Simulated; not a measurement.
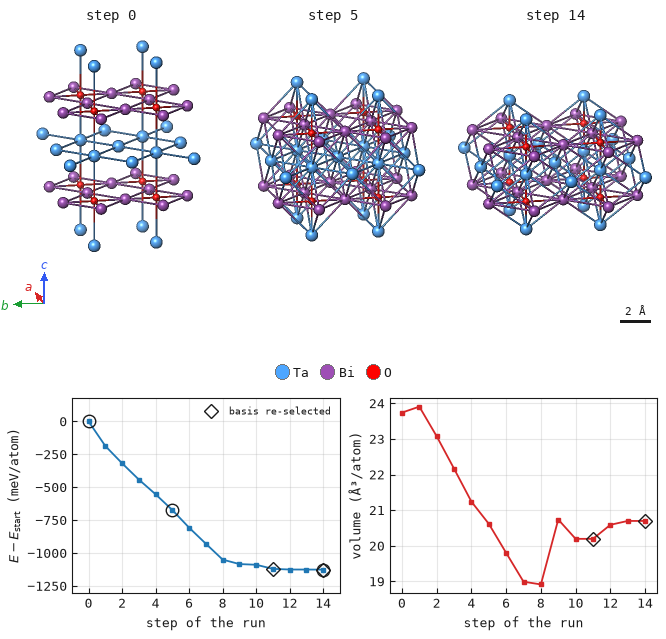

Frames of a relaxation of a crystal of Ta₂Bi₂O (a generated structure, set up in P4/mmm) (coarse preliminary run), marked on the history of the run. Style: ball-and-stick. Shown: the cell of the calculation, from a free direction.

Computed with DFT PBE, scalar-relativistic, plane waves, PAW.

The input:
```yaml
crystal:
  lattice:
    - [4.32959089, 0.0, 0.0]
    - [0.0, 4.32959089, 0.0]
    - [0.0, 0.0, 6.3325128]
  atoms:
    - { symbol: Ta, position: [0.5, 0.5, 0.5] }
    - { symbol: Ta, position: [0.0, 0.0, 0.5] }
    - { symbol: Bi, position: [0.0, 0.5, 0.0] }
    - { symbol: Bi, position: [0.5, 0.0, 0.0] }
    - { symbol: O, position: [0.0, 0.0, 0.0] }
basis:
  ecutwfc: 420
kpoints:
  mp_grid: { grid: [4, 4, 4] }
hamiltonian:
  xc: pbe
scf:
  occupations: { method: gaussian, width: 0.1 }
  lower_state_search: "off"
output:
  forces: true
  stress: true
  eigenvalues: true
relax:
  adjacent_minimum: "off"
  f_tol: 0.04
  max_steps: 70
  cell: { stress_tol: 0.4 }
```

Run as
```bash
dft run input.yaml --threads 1 --pin off --max-ram 2560MiB --backend cpu --events-out ev --progress --plain --runs-dir out
```

Question: Describe the path.

Answer: The atoms keep their places relative to the cell (all moves are under 0.005 Å). The volume changes by −12.8 %, with a = b 4.330 → 5.178 Å (+19.6 %), c 6.333 → 3.860 Å (−39.0 %). Among the contacts that change: Ta2–O5 3.166 → 1.930 Å, Ta1–Bi3 3.836 → 3.229 Å, Bi3–Bi4 3.061 → 3.662 Å, Ta1–Ta2 3.061 → 3.662 Å. The space group stays P4/mmm (No. 123). After 12 accepted moves (14 points after the start) the energy has fallen by 1125 meV per atom. All forces vanish by symmetry, so only the cell relaxes. Pressure: 3.62 GPa at the start and 0.08 GPa at the end. The SCF was repeated twice at an unchanged geometry on a basis and grid sized afresh for the cell, which shifted the energy by 31.2 meV per atom at most. Energy changes below include the shifts from bases selected anew. From step 0 to 5: volume −13.1 %, energy −673 meV per atom. From step 5 to 14: volume +0.4 %, energy −452 meV per atom.

```tsv
step	E − E(0), meV/atom	pressure, GPa	volume, Å³/atom	note
0	0.00	3.62	23.741	
1	-186.55	-2.26	23.909	
2	-317.96	-2.76	23.077	
3	-441.46	-2.46	22.167	
4	-553.31	-1.40	21.241	
5	-673.33	-1.61	20.620	
6	-806.88	0.98	19.803	
7	-928.91	6.49	18.994	
8	-1049.27	9.42	18.917	
9	-1083.27	-3.02	20.739	
10	-1088.38	0.38	20.197	
11	-1119.61	2.14	20.197	same geometry, new basis
12	-1124.56	0.41	20.591	
13	-1124.82	0.04	20.700	
14	-1125.39	0.08	20.700	same geometry, new basis
```

Run time: the PBE cell relaxation behind this (5 atoms in its input) needed 1.8 min of wall time on one thread of AMD EPYC (Zen 3), with a peak memory of 0.44 GiB. The host was shared with other jobs. The program was a development build.
